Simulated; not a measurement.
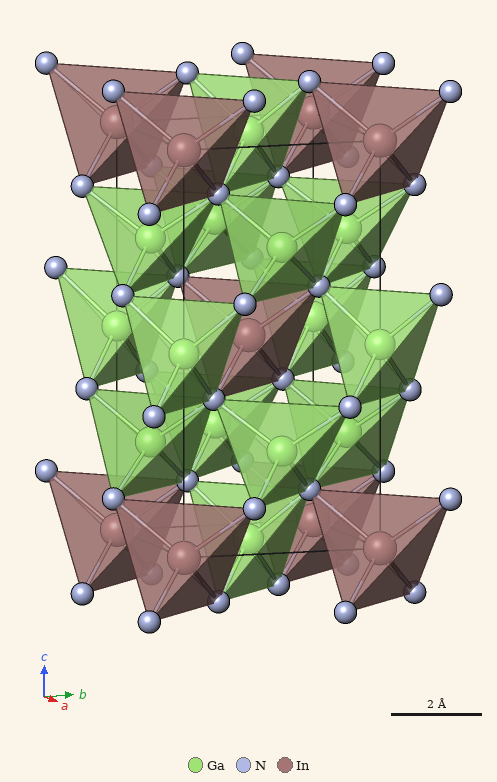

*The structure (polyhedral view of the cell 2 times as large as that of the calculation, set on its symmetry axes, seen slightly off an axis; polyhedra are completed across the faces of the cell). An atom can appear more than once, as a periodic image.*

**Single-point calculation, with input and output: InGa$_{3}$N$_{4}$**

System: InGa$_{3}$N$_{4}$ (8 atoms in the cell).
Method: DFT, r2SCAN, plane waves, PAW.

The structure was built on a prototype by a generator; it need not be a known phase. The run did not end well. The geometry comes from this level: r2SCAN.

The input:
```yaml
crystal:
  lattice:
    - [-2.3146268659, 2.3146268659, 4.6006013586]
    - [2.3146268659, -2.3146268659, 4.6006013586]
    - [2.3146268659, 2.3146268659, -4.6006013586]
  atoms:
    - { symbol: Ga, position: [0.75, 0.25, 0.5] }
    - { symbol: "N", position: [0.135361689, 0.5996843389, 0.0] }
    - { symbol: Ga, position: [0.5, 0.5, 0.0] }
    - { symbol: "N", position: [0.864638311, 0.864638311, 0.46432265] }
    - { symbol: Ga, position: [0.25, 0.75, 0.5] }
    - { symbol: "N", position: [0.5996843389, 0.135361689, 0.0] }
    - { symbol: In, position: [0.0, 0.0, 0.0] }
    - { symbol: "N", position: [0.4003156611, 0.4003156611, 0.53567735] }
kpoints:
  mp_grid: { grid: [6, 6, 6] }
hamiltonian:
  xc: r2scan
scf:
  occupations: { method: fixed }
dielectric: {}
```

Launch command:
```bash
dft run input.yaml --threads 4 --pin off --max-ram 6451MiB --backend cpu --events-out ev --progress --plain --runs-dir out
```

The program's output:
```
Engine: dft, aarch64-unknown-linux-gnu
Pseudopotentials: kind: paw
Pseudopotential: Ga, paw, valence charge 13, recommended cutoff 500 eV (meta_gga), Ga.paw
Pseudopotential: N, paw, valence charge 5, recommended cutoff 500 eV (meta_gga), N.paw
Pseudopotential: In, paw, valence charge 13, recommended cutoff 500 eV (meta_gga), In.paw
Functional definition: r2SCAN
  parameter k0 = 0.174
  parameter k1 = 0.065
  parameter a1 = 4.9479
  exchange = r2scan_x(k0 = k0, k1 = k1, a1 = a1)
  correlation = r2scan_c
Crystal: 8 atoms, lattice volume = 98.591 Å³
Basis set: ecut = 500 eV, 2477 PW (Γ), exchange–correlation on 180×180×180 points (64 copies of the dense FFT grid, shifted against one another)
Bands: 44, of which v1, the nominal top of the filled ones, is band 36 counted from 1 (35 counted from 0)
Symmetry: 8 space group operations
k-points: 112 of 216 (irreducible under 1 space group operation, time reversal used)
Non-local potential: Ga, projectors of the file, l = 0: 2, l = 1: 2, l = 2: 3, l = 3: 1
Non-local potential: N, projectors of the file, l = 0: 2, l = 1: 2, l = 2: 1
Non-local potential: In, projectors of the file, l = 0: 2, l = 1: 2, l = 2: 2, l = 3: 2
PAW form: soft (Blöchl's): semilocal exchange-correlation on the pseudo side does not see the compensation charge
PAW frozen core: Ga, regenerated for the run's functional (the file was generated under x = pbe(κ = 0.804, μ = 0.2195149727645171), c = pbe(β = 0.06672455060314922))
PAW frozen core: N, regenerated for the run's functional (the file was generated under x = pbe(κ = 0.804, μ = 0.2195149727645171), c = pbe(β = 0.06672455060314922))
PAW frozen core: In, regenerated for the run's functional (the file was generated under x = pbe(κ = 0.804, μ = 0.2195149727645171), c = pbe(β = 0.06672455060314922))
PAW one-centre angular grid: Ga, 590 points (default); XC on 160 Gauss nodes
PAW one-centre angular grid: N, 302 points (default); XC on 160 Gauss nodes
PAW one-centre angular grid: In, 590 points (default); XC on 289 of its mesh's 2783 points in the sphere
Initial density: superposition of atomic densities (neutral atoms: chi_scale 0, normalization atom), corrected by the library's trained network
Initial wavefunctions: pseudopotential atomic-orbital guess
Functional: x = r2scan, c = r2scan; τ floored in thin density (d = 2e-4 eV/Å³)
SCF iter   1: F=—  HF=-18525.570787 eV  |F-HF|=—  |Δ(HF+E_count)|=         —  Δρ=1.14e-2  dr2=5.39e-2  dr2_τ=3.49e-1  ethr=1.77e-3  ⟨swp⟩=4.9  Hψ=15853  notcnv=0  defer=634
preconditioner: auto → Resta (q_TF=auto, 2.589 Å⁻¹)  ε∞=4.5  [insulator: Δε(μ)=1.356 eV  Ē_g=17.062 eV  n_scr=30 (ndim 8)  ℏωp=31.7 eV  f_vac=0.001  ε∞_Penn≈4.5]
SCF iter   2: F=—  HF=-18525.688068 eV  |F-HF|=—  |Δ(HF+E_count)|=   1.17e-1  Δρ=5.50e-3  dr2=1.91e-2  dr2_τ=5.83e-4  ethr=7.49e-5  ⟨swp⟩=3.0  Hψ=10329  notcnv=0  defer=671
SCF iter   3: F=—  HF=-18525.686946 eV  |F-HF|=—  |Δ(HF+E_count)|=   1.12e-3  Δρ=3.26e-3  dr2=4.68e-3  dr2_τ=2.01e-4  ethr=2.65e-5  ⟨swp⟩=3.0  Hψ=8601  notcnv=0  defer=671
SCF iter   4: F=—  HF=-18525.686992 eV  |F-HF|=—  |Δ(HF+E_count)|=   4.55e-5  Δρ=2.98e-4  dr2=5.91e-5  dr2_τ=1.57e-5  ethr=6.50e-6  ⟨swp⟩=3.1  Hψ=8856  notcnv=0  defer=671
SCF iter   5: F=—  HF=-18525.687035 eV  |F-HF|=—  |Δ(HF+E_count)|=   4.36e-5  Δρ=1.14e-4  dr2=8.57e-6  dr2_τ=6.60e-7  ethr=8.20e-8  ⟨swp⟩=2.5  Hψ=8661  notcnv=0  defer=615
SCF iter   6: F=—  HF=-18525.687041 eV  |F-HF|=—  |Δ(HF+E_count)|=   6.28e-6  Δρ=2.78e-5  dr2=8.51e-7  dr2_τ=5.83e-8  ethr=1.19e-8  ⟨swp⟩=3.0  Hψ=8614  notcnv=0  defer=364
SCF iter   7: F=—  HF=-18525.687071 eV  |F-HF|=—  |Δ(HF+E_count)|=   2.96e-5  Δρ=1.02e-5  dr2=8.08e-8  dr2_τ=4.12e-9  ethr=1.18e-9  ⟨swp⟩=2.0  Hψ=8574  notcnv=0  defer=352
SCF iter   8: F=—  HF=-18525.687071 eV  |F-HF|=—  |Δ(HF+E_count)|=   2.36e-8  Δρ=4.26e-6  dr2=1.91e-8  dr2_τ=7.51e-10  ethr=1.12e-10  ⟨swp⟩=2.0  Hψ=8603  notcnv=0  defer=352
SCF iter   9: F=—  HF=-18525.687071 eV  |F-HF|=—  |Δ(HF+E_count)|=  3.64e-12  Δρ=1.66e-6  dr2=2.02e-9  dr2_τ=1.23e-10  ethr=2.65e-11  ⟨swp⟩=2.0  Hψ=8526  notcnv=0  defer=352
SCF iter  10: F=—  HF=-18525.687071 eV  |F-HF|=—  |Δ(HF+E_count)|=  1.06e-10  Δρ=4.27e-7  dr2=1.36e-10  dr2_τ=5.59e-12  ethr=2.81e-12  ⟨swp⟩=2.0  Hψ=7443  notcnv=0  defer=352
SCF iter  11: F=-18525.687071 eV  HF=-18525.687071 eV  |F-HF|=7.28e-12  |Δ(HF+E_count)|=  7.28e-12  Δρ=2.12e-7  dr2=3.03e-11  dr2_τ=2.38e-12  ethr=1.00e-12  ⟨swp⟩=10.1  Hψ=18049  notcnv=0
SCF 1 converged in 11 iterations: F = -18525.687071 eV  dr2 = 3.03e-11
  greatest PAW one-centre occupation: 0.995 electrons in one spin orbital (limit 2), on the Ga atom at site 4 (counted from 0), in its partial waves of l = 2
NSCF: frozen V_eff on 4 k-points
DFPT response loops at Γ: preconditioner auto → Resta (q_TF=auto, 2.589 Å⁻¹)  ε∞=6.6 (no band partly filled); β = 1.00, the filter's whole step (`scf.mixing.beta` (0.50) is not read by the response loops at its default; to damp them type it under 1.00, their step now; it binds the ground state too); Broyden in place of MSR1
── the response to a field inside a basis, on 8×8×10 k-points: an SCF that follows is theirs, and a resumed run solves both again ──
Bands: 37, of which v1, the nominal top of the filled ones, is band 36 counted from 1 (35 counted from 0)
k-points: 180
Initial density: handed on by an earlier stage of this run
Initial wavefunctions: pseudopotential atomic-orbital guess (no wavefunctions were taken with the density)
Eigensolver: Dense (180 Hₖ)
SCF iter   1: F=—  HF=-18525.461213 eV  |F-HF|=—  |Δ(HF+E_count)|=         —  Δρ=4.57e-4  dr2=6.28e-5  dr2_τ=4.17e-5  ethr=1.00e-1
preconditioner: auto → Resta (q_TF=auto, 2.589 Å⁻¹)  ε∞=5.9  [insulator: Δε(μ)=1.476 eV  Ē_g=14.358 eV  n_scr=30 (ndim 8)  ℏωp=31.7 eV  f_vac=0.002  ε∞_Penn≈5.9]
SCF iter   2: F=—  HF=-18525.461262 eV  |F-HF|=—  |Δ(HF+E_count)|=   4.90e-5  Δρ=2.55e-4  dr2=1.93e-5  dr2_τ=4.60e-6  ethr=8.72e-8
SCF iter   3: F=—  HF=-18525.461279 eV  |F-HF|=—  |Δ(HF+E_count)|=   1.65e-5  Δρ=1.14e-4  dr2=4.85e-6  dr2_τ=7.54e-7  ethr=2.68e-8
SCF iter   4: F=—  HF=-18525.461282 eV  |F-HF|=—  |Δ(HF+E_count)|=   3.27e-6  Δρ=1.40e-5  dr2=1.92e-7  dr2_τ=8.35e-9  ethr=6.74e-9
SCF iter   5: F=-18525.461282 eV  HF=-18525.461282 eV  |F-HF|=1.60e-10  |Δ(HF+E_count)|=   7.18e-8  Δρ=3.26e-6  dr2=8.91e-9  dr2_τ=2.90e-10  ethr=2.66e-10
SCF 1 converged in 5 iterations: F = -18525.461282 eV  dr2 = 8.91e-9
```

Outcome:

```tsv
quantity	value
outcome	stopped at the time limit
space group (tolerance 0.01 Å)	I-42m (121)
hardware	4 threads of Arm Neoverse V1, 24 GiB of memory available, shared host
wall time	4.6 min (CPU time 18 min)
peak memory	3.7 GiB
```

What went wrong:

The run was cut off by its time limit, so the output is incomplete.
